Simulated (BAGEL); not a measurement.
**C4H9Br (2-bromo-2-methylpropane): HF/3-21G (density fitting with cc-pvqz-jkfit)**

What is the energy change on altering one bond length of C4H9Br (2-bromo-2-methylpropane) at HF/3-21G (density fitting with cc-pvqz-jkfit)? 

The results are computed with BAGEL 1.2.2.

5 further runs of the same task are left out: 5 that didn't finish.

## Step 1: Starting point

The species is C4H9Br (14 atoms), meant as a singlet with charge 0. SMILES: `CC(C)(C)Br`. The shape is that of a PBE0-D4/def2-TZVP optimisation.

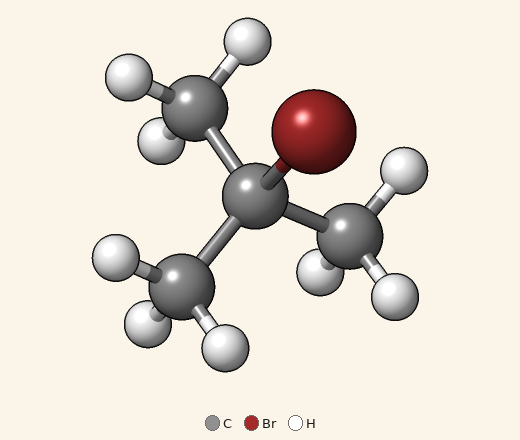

The structure, seen from a chosen angle (carbon grey, bromine red, hydrogen white).

## Step 2: A single-point energy at HF/3-21G (density fitting with cc-pvqz-jkfit)

File calc.json:

```json
{ "bagel" : [

{
  "title" : "molecule",
  "basis" : "3-21g",
  "df_basis" : "cc-pvqz-jkfit",
  "angstrom" : true,
  "geometry" : [
    { "atom" : "C", "xyz" : [   -1.356680,    0.482690,    0.194690 ] },
    { "atom" : "C", "xyz" : [    0.102880,    0.264710,   -0.144660 ] },
    { "atom" : "C", "xyz" : [    0.947240,    0.081010,    1.098860 ] },
    { "atom" : "C", "xyz" : [    0.287750,   -0.876580,   -1.122560 ] },
    { "atom" : "Br", "xyz" : [    0.745840,    1.918160,   -1.048270 ] },
    { "atom" : "H", "xyz" : [   -1.484470,    1.332790,    0.865950 ] },
    { "atom" : "H", "xyz" : [   -1.950270,    0.657140,   -0.703530 ] },
    { "atom" : "H", "xyz" : [   -1.743500,   -0.411870,    0.694600 ] },
    { "atom" : "H", "xyz" : [    0.841630,    0.927930,    1.777940 ] },
    { "atom" : "H", "xyz" : [    2.002440,   -0.033230,    0.847680 ] },
    { "atom" : "H", "xyz" : [    0.618160,   -0.823100,    1.622370 ] },
    { "atom" : "H", "xyz" : [   -0.056560,   -1.805400,   -0.655090 ] },
    { "atom" : "H", "xyz" : [    1.336750,   -0.998440,   -1.395170 ] },
    { "atom" : "H", "xyz" : [   -0.291190,   -0.715860,   -2.032830 ] }
  ]
},
{ "title" : "hf" },
{ "title" : "print", "file" : "orbitals.molden", "orbitals" : true }

]}
```

The run is started by

```console
$ BAGEL_NUM_THREADS=1 BAGEL calc.json > calc.out
```

Output:

```text
* using 1 threads per process

  ===============================================================
  ===============================================================

  *** Geometry ***

  { "atom" : "C", "xyz" : [     -2.563754,      0.912152,      0.367911 ] },
  { "atom" : "C", "xyz" : [      0.194415,      0.500229,     -0.273368 ] },
  { "atom" : "C", "xyz" : [      1.790024,      0.153087,      2.076544 ] },
  { "atom" : "C", "xyz" : [      0.543769,     -1.656496,     -2.121331 ] },
  { "atom" : "Br", "xyz" : [      1.409433,      3.624797,     -1.980943 ] },
  { "atom" : "H", "xyz" : [     -2.805242,      2.518608,      1.636408 ] },
  { "atom" : "H", "xyz" : [     -3.685476,      1.241815,     -1.329479 ] },
  { "atom" : "H", "xyz" : [     -3.294737,     -0.778321,      1.312604 ] },
  { "atom" : "H", "xyz" : [      1.590450,      1.753534,      3.359820 ] },
  { "atom" : "H", "xyz" : [      3.784063,     -0.062796,      1.601883 ] },
  { "atom" : "H", "xyz" : [      1.168153,     -1.555434,      3.065835 ] },
  { "atom" : "H", "xyz" : [     -0.106883,     -3.411712,     -1.237941 ] },
  { "atom" : "H", "xyz" : [      2.526091,     -1.886778,     -2.636489 ] },
  { "atom" : "H", "xyz" : [     -0.550269,     -1.352779,     -3.841492 ] },

  Number of auxiliary basis functions:     1101

  Since a DF basis is specified, we compute 2- and 3-index integrals:
    o Being stored without compression. Storage requirement is 0.051 GB

  Number of basis functions:       76
  Number of electrons      :       68

    * METHOD: MOLECULE                             5.41

  *** RHF ***

  === Nuclear Repulsion ===
   351.3954098648

      * DIIS with orbital gradients will be used.

  === RHF iteration (3-21g) ===
      0      -2715.82015701          0.01300096           0.84
      1      -2715.90540646          0.00356802           0.66
      2      -2715.91203974          0.00102360           0.59
      3      -2715.91270467          0.00018168           0.64
      4      -2715.91272624          0.00004627           0.64
      5      -2715.91272917          0.00001087           0.85
      6      -2715.91272938          0.00000403           0.84
      7      -2715.91272940          0.00000106           0.72
      8      -2715.91272940          0.00000019           0.64
      9      -2715.91272940          0.00000006           0.88
     10      -2715.91272940          0.00000002           0.91
     11      -2715.91272940          0.00000000           0.75
    * SCF iteration converged.

    * Permanent dipole moment:
           (    0.315433,     0.811263,    -0.443358) a.u.

    * METHOD: HF                                  10.49

    * METHOD: PRINT                                0.04

  ===============================================================
```

It took 17 s on 1 thread of AMD EPYC, shared host; peak memory 0.25 GiB.

## Step 3: The distorted shape at the same level

File input.json:

```json
{ "bagel": [

{
  "title": "molecule",
  "basis": "3-21g",
  "df_basis": "cc-pvqz-jkfit",
  "angstrom": "true",
  "geometry": [
    { "atom": "C", "xyz": [   -1.324995,    0.228599,   -0.009046 ] },
    { "atom": "C", "xyz": [    0.134565,    0.010619,   -0.348396 ] },
    { "atom": "C", "xyz": [    0.978925,   -0.173081,    0.895124 ] },
    { "atom": "C", "xyz": [    0.319435,   -1.130671,   -1.326296 ] },
    { "atom": "Br", "xyz": [    0.777525,    1.664069,   -1.252006 ] },
    { "atom": "H", "xyz": [   -1.452785,    1.078699,    0.662214 ] },
    { "atom": "H", "xyz": [   -1.918585,    0.403049,   -0.907266 ] },
    { "atom": "H", "xyz": [   -1.711815,   -0.665961,    0.490864 ] },
    { "atom": "H", "xyz": [    0.841630,    0.927930,    1.777940 ] },
    { "atom": "H", "xyz": [    2.034125,   -0.287321,    0.643944 ] },
    { "atom": "H", "xyz": [    0.649845,   -1.077191,    1.418634 ] },
    { "atom": "H", "xyz": [   -0.024875,   -2.059491,   -0.858826 ] },
    { "atom": "H", "xyz": [    1.368435,   -1.252531,   -1.598906 ] },
    { "atom": "H", "xyz": [   -0.259505,   -0.969951,   -2.236566 ] }
  ]
},
{ "title": "hf" },
{ "title": "print", "file": "orbitals.molden", "orbitals": "true" }

]}
```

The run is started by

```console
$ BAGEL_NUM_THREADS=1 BAGEL input.json > input.out
```

Output:

```text
* using 1 threads per process

  ===============================================================
  ===============================================================

  *** Geometry ***

  { "atom" : "C", "xyz" : [     -2.503878,      0.431990,     -0.017094 ] },
  { "atom" : "C", "xyz" : [      0.254291,      0.020067,     -0.658373 ] },
  { "atom" : "C", "xyz" : [      1.849900,     -0.327076,      1.691539 ] },
  { "atom" : "C", "xyz" : [      0.603645,     -2.136659,     -2.506336 ] },
  { "atom" : "Br", "xyz" : [      1.469309,      3.144635,     -2.365948 ] },
  { "atom" : "H", "xyz" : [     -2.745366,      2.038446,      1.251403 ] },
  { "atom" : "H", "xyz" : [     -3.625600,      0.761652,     -1.714484 ] },
  { "atom" : "H", "xyz" : [     -3.234862,     -1.258484,      0.927599 ] },
  { "atom" : "H", "xyz" : [      1.590450,      1.753534,      3.359820 ] },
  { "atom" : "H", "xyz" : [      3.843939,     -0.542958,      1.216878 ] },
  { "atom" : "H", "xyz" : [      1.228029,     -2.035596,      2.680830 ] },
  { "atom" : "H", "xyz" : [     -0.047007,     -3.891874,     -1.622946 ] },
  { "atom" : "H", "xyz" : [      2.585967,     -2.366941,     -3.021494 ] },
  { "atom" : "H", "xyz" : [     -0.490393,     -1.832942,     -4.226497 ] },

  Number of auxiliary basis functions:     1101

  Since a DF basis is specified, we compute 2- and 3-index integrals:
    o Being stored without compression. Storage requirement is 0.051 GB

  Number of basis functions:       76
  Number of electrons      :       68

    * METHOD: MOLECULE                             5.90

  *** RHF ***

  === Nuclear Repulsion ===
   350.0671200099

      * DIIS with orbital gradients will be used.

  === RHF iteration (3-21g) ===
      0      -2715.77916777          0.01269506           1.05
      1      -2715.86287357          0.00352441           0.99
      2      -2715.86952554          0.00105141           0.93
      3      -2715.87024132          0.00017869           1.01
      4      -2715.87026581          0.00005616           0.93
      5      -2715.87026988          0.00001442           0.88
      6      -2715.87027022          0.00000516           0.76
      7      -2715.87027025          0.00000144           0.74
      8      -2715.87027025          0.00000036           0.75
      9      -2715.87027025          0.00000010           0.79
     10      -2715.87027025          0.00000003           0.80
     11      -2715.87027025          0.00000001           0.78
     12      -2715.87027025          0.00000000           0.89
    * SCF iteration converged.

    * Permanent dipole moment:
           (    0.313929,     0.879436,    -0.346728) a.u.

    * METHOD: HF                                  12.96

    * METHOD: PRINT                                0.05

  ===============================================================
```

It took 20 s on 1 thread of AMD EPYC, shared host; peak memory 0.25 GiB.

## Step 4: Results

At HF/3-21G (density fitting with cc-pvqz-jkfit):

```
                                                         quantity           value
                                        first shape: total energy  -2715.91273 Eh
                                       first shape: dipole moment          2.48 D
                                         first shape: HOMO energy       -10.26 eV
                                         first shape: LUMO energy         4.57 eV
                                       first shape: HOMO–LUMO gap        14.83 eV
                                    distorted shape: total energy  -2715.87027 Eh
                                   distorted shape: dipole moment          2.53 D
                                     distorted shape: HOMO energy       -10.25 eV
                                     distorted shape: LUMO energy         4.39 eV
                                   distorted shape: HOMO–LUMO gap        14.65 eV
energy change with the C3–H9 bond stretched from 1.091 to 1.418 Å        1.155 eV
```

With the C3–H9 bond stretched from 1.091 to 1.418 Å the energy rises by 1.16 eV (111 kJ/mol). The first shape isn't relaxed at this level, so the change isn't measured from a minimum.
